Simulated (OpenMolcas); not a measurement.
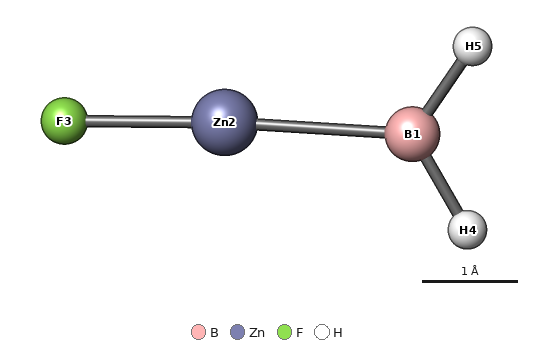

Figure 1. The structure (ball-and-stick view, seen at a tilt; atoms are numbered from 1 in the order of the input). Sticks mark near contacts.

**Run report: ZnBH₂F, excited-state calculation (part 1 of 4)**

The run: excited-state calculation of ZnBH₂F, SMILES [BH2][Zn][F]. Method and program: CASPT2/ANO-RCC-VDZP, DKH2 (OpenMolcas 26.06).

Some settings of this run were made unusual or wrong on purpose. The geometry comes from this level: GFN2-xTB.

**The program's output**
```
--- Start Module: gateway ---

                                              &GATEWAY

                       available to each process: 1.9 GB of memory, 1 thread

++    Symmetry information:
      ---------------------

                    Character Table for C1

                             E
                    a        1  x, y, xy, Rz, z, xz, Ry, yz, Rx, I
--

++    Basis set information:
      ----------------------

      Basis set label: B.ANO-RCC...3S2P1D.

      Electronic valence basis set:
      ------------------
      Associated Effective Charge   5.000000 au
      Associated Actual Charge      5.000000 au
      Nuclear Model: Point charge

      Shell  nPrim  nBasis  Cartesian Spherical Contaminant
         s      14       3        X
         p       9       2        X
         d       5       1                 X

      Basis set label: ZN.ANO-RCC...5S4P2D1F.

      Electronic valence basis set:
      ------------------
      Associated Effective Charge  30.000000 au
      Associated Actual Charge     30.000000 au
      Nuclear Model: Point charge

      Shell  nPrim  nBasis  Cartesian Spherical Contaminant
         s      21       5        X
         p      15       4        X
         d      10       2                 X
         f       6       1                 X

      Basis set label: F.ANO-RCC...3S2P1D.

      Electronic valence basis set:
      ------------------
      Associated Effective Charge   9.000000 au
      Associated Actual Charge      9.000000 au
      Nuclear Model: Point charge

      Shell  nPrim  nBasis  Cartesian Spherical Contaminant
         s      14       3        X
         p       9       2        X
         d       4       1                 X

      Basis set label: H.ANO-RCC...2S1P.

      Electronic valence basis set:
      ------------------
      Associated Effective Charge   1.000000 au
      Associated Actual Charge      1.000000 au
      Nuclear Model: Point charge

      Shell  nPrim  nBasis  Cartesian Spherical Contaminant
         s       8       2        X
         p       4       1        X
--

++    Molecular structure info:
      -------------------------

                    ************************************************
                    **** Cartesian Coordinates / bohr, angstrom ****
                    ************************************************

     Center  Label                x              y              z                     x              y              z
        1      B1              -1.185557       0.898981      -0.843801             -0.627370       0.475720      -0.446520
        2      ZN2              1.509702      -1.027879       1.043167              0.798900      -0.543930       0.552020
        3      F3               3.708493      -2.835156       2.643538              1.962450      -1.500300       1.398900
        4      H4              -2.774288      -0.132545      -1.964786             -1.468090      -0.070140      -1.039720
        5      H5              -1.258350       3.096619      -0.878118             -0.665890       1.638660      -0.464680

                    ***************************************
                    *    InterNuclear Distances / bohr    *
                    ***************************************

               1 B1            2 ZN2           3 F3            4 H4            5 H5
    1 B1       0.000000
    2 ZN2      3.812854        0.000000
    3 F3       7.075100        3.265290        0.000000
    4 H4       2.201072        5.310553        8.400429        0.000000
    5 H5       2.199111        5.325873        8.500443        3.729131        0.000000

                    *******************************************
                    *    InterNuclear Distances / angstrom    *
                    *******************************************

               1 B1            2 ZN2           3 F3            4 H4            5 H5
    1 B1       0.000000
    2 ZN2      2.017675        0.000000
    3 F3       3.743982        1.727917        0.000000
    4 H4       1.164757        2.810224        4.445315        0.000000
    5 H5       1.163719        2.818331        4.498241        1.973371        0.000000

                    **************************************
                    *    Valence Bond Angles / degree    *
                    **************************************
                          Atom centers                 Phi
                      4 H4       1 B1       5 H5       115.88
--

            Nuclear Potential Energy            146.61441905 au

--- Stop Module: gateway /rc=_RC_ALL_IS_WELL_ ---
--- Module gateway spent 3 seconds ---

--- Start Module: seward ---

                                              &SEWARD

                       available to each process: 1.9 GB of memory, 1 thread

               SEWARD will generate:
                  Multipole Moment integrals up to order  2
                  Kinetic Energy integrals
                  Nuclear Attraction integrals (point charge)
                  One-Electron Hamiltonian integrals
                  Velocity integrals
                  Relativistic Douglas-Kroll-Hess integrals:
                    - Parametrization         : EXP
                    - DKH order of Hamiltonian: 2
                    - DKH order of Properties : 0
                         - multipole moment operators
                         - electric potential operators
                         - contact operators
                  Orbital angular momentum around (  1.5617  -1.1119   1.0918 )
                  Velocity quadrupole around (  1.5617  -1.1119   1.0918 )
                  Atomic mean-field integrals
                  RI decomposed two-electron repulsion integrals stored Cholesky style
                   - acCD auxiliary basis
                   - CD Threshold:   1.00E-04

                   Integrals are discarded if absolute value <: 1.00E-14
                   Integral cutoff threshold is set to       <: 1.00E-16

            Nuclear Potential Energy            146.61441905 au

      Basis set specifications :
      Symmetry species         a
      Basis functions           72

--- Stop Module: seward /rc=_RC_ALL_IS_WELL_ ---
--- Module seward spent 2 seconds ---

--- Start Module: rasscf ---

                                              &RASSCF

                       available to each process: 1.9 GB of memory, 1 thread

      Header of the ONEINT file:
      --------------------------

      OrdInt status: non-squared

      Cartesian coordinates in angstrom:
      -----------------------------------------------------
      No.  Label        X            Y            Z
      -----------------------------------------------------
       1   B1        -0.62737000   0.47572000  -0.44652000
       2   ZN2        0.79890000  -0.54393000   0.55202000
       3   F3         1.96245000  -1.50030000   1.39890000
       4   H4        -1.46809000  -0.07014000  -1.03972000
       5   H5        -0.66589000   1.63866000  -0.46468000
      -----------------------------------------------------
      Nuclear repulsion energy =  146.61441905

++    Wave function specifications:
      -----------------------------

      Number of closed shell electrons          38
      Number of electrons in active shells       8
      Max number of holes in RAS1 space          0
      Max nr of electrons in RAS3 space          0
      Number of inactive orbitals               19
      Number of active orbitals                  7
      Number of secondary orbitals              46
      Spin quantum number                      0.0
      State symmetry                             1
--

++    Orbital specifications:
      -----------------------

      Symmetry species                           1
                                                 a
      Frozen orbitals                            0
      Inactive orbitals                         19
      Active orbitals                            7
      RAS1 orbitals                              0
      RAS2 orbitals                              7
      RAS3 orbitals                              0
      Secondary orbitals                        46
      Deleted orbitals                           0
      Number of basis functions                 72
--

++    CI expansion specifications:
      ----------------------------

      Number of CSFs                           490
      Number of spin combinations              630
      Number of determinants                  1225
      Number of root(s) required                 4
      Root chosen for geometry opt.              4
      CI roots used                              1     2     3     4
      weights                                0.250 0.250 0.250 0.250
      highest root included in the CI            4
      max. size of the explicit Hamiltonian    200
--

++    Optimization specifications:
      ----------------------------

      RASSCF algorithm: LK RI/DF
      Maximum number of macro iterations       200
      Maximum number of SX iterations          100
      Threshold for RASSCF energy            1.000E-08
      Threshold for max MO rotation          1.000E-01
      Threshold for max BLB element          1.000E-04
      Level shift parameter                  5.000E-01
      Make Quasi-Newton update
--

      The MO-coefficients are taken from the file:
      step2.RasOrb
      Title: RASSCF average (pseudo-natural) orbitals

      Total molecular charge    0.00

      ************************************************************************************************************************
      *                                            Wave function control section                                             *
      ************************************************************************************************************************

                                         RASSCF iterations: Energy and convergence statistics
                                         ----------------------------------------------------

          iter iter root      energy       change     param      element    value   shift minimum  type update hh:mm:ss
 Nr of preliminary CI iterations:   3
      Total energies have been shifted. Add                -1000.00 au
        1   1    5    0  -919.48724897    0.00E+00   4.33E-04   18  43 1  5.56E-05   0.30   0.00    SX    NO    0:00:00
        2   1    4    0  -919.48724900   -2.79E-08* -2.06E-04   20  41 1  2.23E-05   0.30   0.00    SX    NO    0:00:00
        3   1    4    0  -919.48724900   -5.07E-09  -1.51E-04   19  44 1 -9.32E-06   0.30   0.00    SX    NO    0:00:00
        4   5    4    0  -919.48724982   -8.18E-07*  2.05E-04   20  46 1 -2.08E-05   0.30   0.00    SX    NO    0:00:00
        5   3    4    0  -919.48724983   -7.08E-09   2.64E-04   18  43 1 -2.79E-05   0.30   1.57    QN   YES    0:00:00
      Convergence after  5 iterations
        6   3    4    0  -919.48724983   -4.55E-09   2.64E-04   18  43 1  3.24E-05   0.30   1.57    QN   YES    0:00:00

      ************************************************************************************************************************
                                                      Wave function printout:
                       occupation of active orbitals, and spin coupling of open shells (u,d: Spin up or down)
      ************************************************************************************************************************

      Note: transformation to natural orbitals
      has been made, which may change the order of the CSFs.

      printout of CI-coefficients larger than  0.05 for root  1
      energy=   -1919.654363
      conf/sym  1111111     Coeff  Weight
             1  2222000   0.98897 0.97806
             7  222u00d  -0.05090 0.00259
            10  2220002  -0.09194 0.00845
           131  2022200  -0.05091 0.00259

      printout of CI-coefficients larger than  0.05 for root  2
      energy=   -1919.492292
      conf/sym  1111111     Coeff  Weight
             2  222ud00   0.98604 0.97227
             8  2220u0d  -0.08487 0.00720
            31  2u22d00  -0.10611 0.01126

      printout of CI-coefficients larger than  0.05 for root  3
      energy=   -1919.423730
      conf/sym  1111111     Coeff  Weight
            11  22u2d00   0.98909 0.97829
            29  22u0d02   0.09233 0.00852

      printout of CI-coefficients larger than  0.05 for root  4
      energy=   -1919.378614
      conf/sym  1111111     Coeff  Weight
             4  222u0d0   0.96783 0.93669
             9  22200ud   0.19911 0.03965
            33  2u220d0   0.07039 0.00495
            53  u2220d0  -0.05890 0.00347
           133  202u2d0   0.05205 0.00271

      Natural orbitals and occupation numbers for root  1
      sym 1:   1.998940   1.996125   1.998856   1.967649   0.011523   0.004097   0.022811

      Natural orbitals and occupation numbers for root  2
      sym 1:   1.998698   1.993958   1.997302   0.998641   1.001349   0.003324   0.006728

      Natural orbitals and occupation numbers for root  3
      sym 1:   1.998873   1.994892   1.003621   1.971614   1.000000   0.007065   0.023936

      Natural orbitals and occupation numbers for root  4
      sym 1:   1.989040   1.994228   1.998417   0.943286   0.010030   1.055793   0.009206

      ************************************************************************************************************************
      *                                                    Final results                                                     *
      ************************************************************************************************************************

++    Final optimization conditions:
      ------------------------------

      Average CI energy                           -1919.48724983
      RASSCF energy for state  4                  -1919.37861439
      Super-CI energy                                -0.00000000
      RASSCF energy change                            0.00000000
      Max change in MO coefficients               2.328E-04
      Max non-diagonal density matrix element     2.641E-04
      Maximum BLB matrix element                  3.238E-05
      (orbital pair  18,  43 in symmetry   1)
      Norm of electronic gradient            1.318E-01
--

      Final state energy(ies):
      ------------------------

::    RASSCF root number  1 Total energy:  -1919.65436339
::    RASSCF root number  2 Total energy:  -1919.49229186
::    RASSCF root number  3 Total energy:  -1919.42372968
::    RASSCF root number  4 Total energy:  -1919.37861439
      Von Neumann Entropy (Root   1) =  0.16230

      Mulliken population analysis for root number:  1
      -----------------------------------------------

++    Molecular charges:
      ------------------

      Mulliken charges per centre
      ---------------------------

                B1      ZN2     F3      H4      H5
      Total    5.0058 29.0831  9.7812  1.0627  1.0672

      N-E     -0.0058  0.9169 -0.7812 -0.0627 -0.0672

      Total electronic charge=   46.000000

      Total            charge=   -0.000000
--

      Expectation values of various properties for root number:  1
      -----------------------------------------------------------

++    Molecular properties:
      ---------------------

      Charge (e):
                      =   -0.0000
      Dipole Moment (debye):
      Origin of the operator (angstrom)=    0.8264   -0.5884    0.5777
                   X= -2.2210E+00               Y=  1.9358E+00               Z= -1.6435E+00           Total=  3.3736E+00
      Quadrupole Moment (debye*angstrom):
      Origin of the operator (angstrom)=    0.8264   -0.5884    0.5777
                  XX= -2.9472E+01              XY=  4.0922E+00              XZ= -4.6475E+00              YY= -2.8405E+01
                  YZ=  2.9426E+00              ZZ= -2.6341E+01
      In traceless form (debye*angstrom)
                  XX= -2.0985E+00              XY=  6.1383E+00              XZ= -6.9713E+00              YY= -4.9833E-01
                  YZ=  4.4139E+00              ZZ=  2.5968E+00
--

      LoProp population analysis for root number:  1
      -----------------------------------------------

++    LoProp analysis:
      ----------------

++    Static properties:
      ------------------

      LoProp Charges per center

                   B1       ZN2      F3       H4       H5
      Nuclear      5.0000  30.0000   9.0000   1.0000   1.0000
      Electronic  -5.4062 -28.7777  -9.8416  -0.9866  -0.9879

      Total       -0.4062   1.2223  -0.8416   0.0134   0.0121
--

      Natural Bond Order analysis for root number:  1
```

Cost: the OpenMolcas run behind this (5 atoms in its input) needed 15 s of wall time on one thread of AMD EPYC 7B13 (Zen 3). Launch command: `pymolcas step13.input > step13.log`. The host was shared, so the time is rough.
